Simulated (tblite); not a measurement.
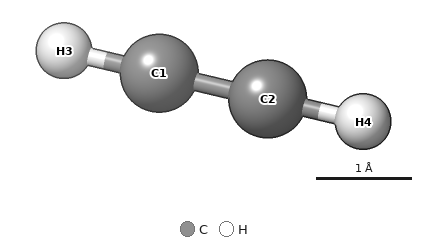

*The structure as given in the input (ball-and-stick view, seen at an oblique angle; atoms are numbered from 1 in the order of the input).*

Bond lengths as drawn: C–C 1.19 Å and C–H 1.05 Å.

Run report: C2H2, frequency calculation

System: C2H2 (acetylene).
Method: GFN2-xTB harmonic vibrations, gas phase (tblite 0.8.0).

## The input
```
{"job": {"kind": "ir", "xc": "GFN2-xTB", "basis": "xTB"}, "charge": 0, "multiplicity": 1}
C     -0.555408     0.078090    -0.202030
C      0.565619    -0.073193     0.179295
H     -1.541173     0.210863    -0.537211
H      1.551430    -0.206214     0.514238
```

The first line tells a small driver script what to run in tblite; the rest is the geometry in Å.

Command:
```bash
OMP_NUM_THREADS=1 python <driver script> task.json out
```

## Output
```
mode    cm-1     km/mol
  1     491.5      0.00
  2     491.7      0.00
  3     848.5     36.90
  4     848.6     36.90
  5    2156.6      0.00
  6    3353.1      1.00
  7    3429.3      0.00
ZPE 69.499  H(298)-E 79.730  G(298)-E 19.506 kJ/mol  S 201.99 J/(mol K)
```

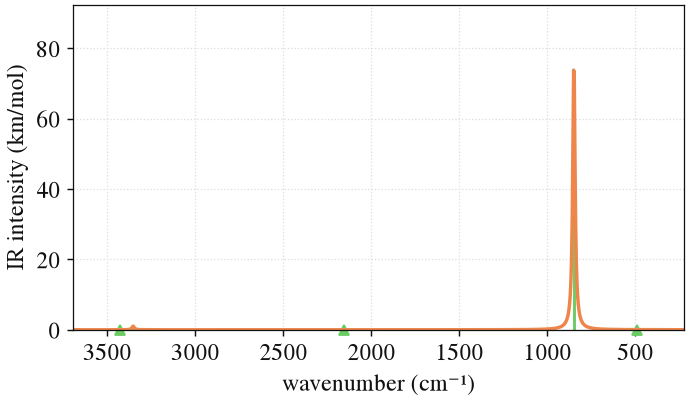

*Harmonic infrared spectrum, unscaled: sticks (degenerate modes added up, dark ones marked on the axis) with a Lorentzian envelope of 16 cm⁻¹ full width, scaled to the tallest stick.*

7 modes from 492 to 3429 cm⁻¹, none imaginary. The strongest line is at 849 cm⁻¹ (74 km/mol). All modes, in cm⁻¹ (km/mol): 492 (0.0), 492 (0.0), 848 (37), 849 (37), 2157 (0.0), 3353 (1.0), 3429 (0.0).

## Key numbers

| quantity | value |
| --- | --- |
| outcome | converged |
| total energy | −141.6835 eV |
| zero-point energy | 16.6110 kcal/mol |
| hardware | 1 CPU thread, shared host |
| peak memory | 0.19 GiB |

Cost: the GFN2-xTB harmonic vibrations run behind this (4 atoms in its input) needed 0.1 s (wall time) on one thread of AMD EPYC 7571. The machine was shared, so the time is rough.
